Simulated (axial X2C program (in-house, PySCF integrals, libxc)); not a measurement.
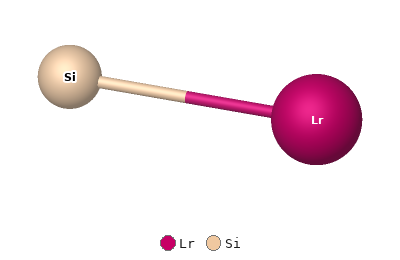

The molecule at the reference distance of 2.739 Å.

**LrSi: relativistic diatomic calculation**

LrSi, single determinant with M_S = 1/2 and |Λ| = 0 (not the lowest found). Computed at this level: PBE0, spin-free X2C-1e, Lr dyall-cv3z, Si dyall-v3z (cores contracted) (axial X2C program (in-house, PySCF integrals, libxc)).

**Summary**

- outcome: converged
- bond length rₑ: 2.739 Å
- ωₑ: 255.1 cm⁻¹
- energy at the minimum: −37845.38809 hartree
- depth below the fragments: 2.62 eV
- largest ⟨S²⟩ along the curve: 1.77
- hardware: 2 threads of Arm Neoverse V1, 24 GiB of memory available, shared host
- wall time: 14 s (CPU time 29 s)
- peak memory: 5.4 GiB

**Notes**

⟨S²⟩ reaches 1.77 where a pure state of this multiplicity has 0.75, so the determinant is spin-contaminated.

**The input**
```
{"zs": [103, 14], "q": 0, "bas": ["dyall-cv3z", "dyall-v3z"], "levels": ["PBE0", "HF", "PBE50", "PW91", "BLYP"], "cc": true, "r0": 2.77, "thr": -2.0, "nmax": 140}
```

The line is the task of a batch: nuclear charges, charge, bases, the levels to run, a first guess of the distance and further settings. This report covers PBE0 without spin-orbit coupling. The log is that of the reference distance 2.739 Å.

The run was one of a batch that the task file lists, launched with:
```bash
python <driver script> task.json out
```

**The program's output**
```
spin-free X2C-1e  PBE0
basis functions 261  fitting functions 1288  grid points 5082
iter        total energy     max residual
   1     -37845.072190508     8.53e+00
   2     -37845.386399262     1.06e-01
   3     -37845.387674295     7.59e-02
   4     -37845.388033789     2.39e-02
   5     -37845.388092083     2.74e-03
   6     -37845.388093968     2.20e-03
   7     -37845.388094855     3.49e-04
   8     -37845.388094942     4.65e-04
   9     -37845.388094976     3.14e-05
  10     -37845.388094978     1.61e-04
  11     -37845.388094985     9.94e-06
converged
one-electron -51742.80010188  Coulomb 14244.53144934  exact exchange -153.56919231  xc functional -472.14591942  nuclear repulsion 278.59566928
```

**The points of the curve**

```
R (Å)    E (hartree)  dipole (D; origin at the first atom, positive when the second is positive)  highest filled (eV)  lowest empty (eV)
2.383  −37845.366282                                                                       −3.76                −4.31              −2.51
2.493  −37845.378984                                                                       −3.97                −4.36              −2.39
2.575  −37845.384433                                                                       −4.12                −4.40              −2.30
2.657  −37845.387266                                                                       −4.27                −4.43              −2.28
2.739  −37845.388095                                                                       −4.43                −4.46              −2.29
2.835  −37845.387180                                                                       −4.64                −4.49              −2.30
2.931  −37845.384823                                                                       −4.88                −4.50              −2.29
3.054  −37845.380370                                                                       −5.21                −4.51              −2.27
3.205  −37845.373694                                                                       −5.67                −4.49              −2.23
```

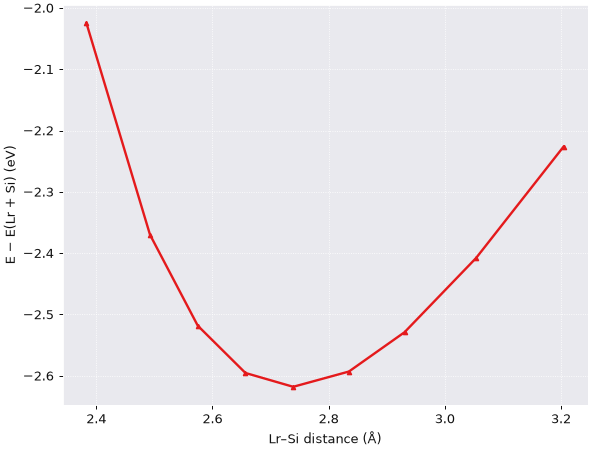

Energy at 9 bond lengths, for one set of occupations held fixed; the line joins the points. A polynomial of degree 6 through 9 points gives rₑ = 2.739 Å, ωₑ = 255.1 cm⁻¹, ωₑxₑ = 0.89 cm⁻¹ and Bₑ = 0.08888 cm⁻¹. The minimum lies 2.62 eV below Lr + Si, each computed as one determinant at the same level.
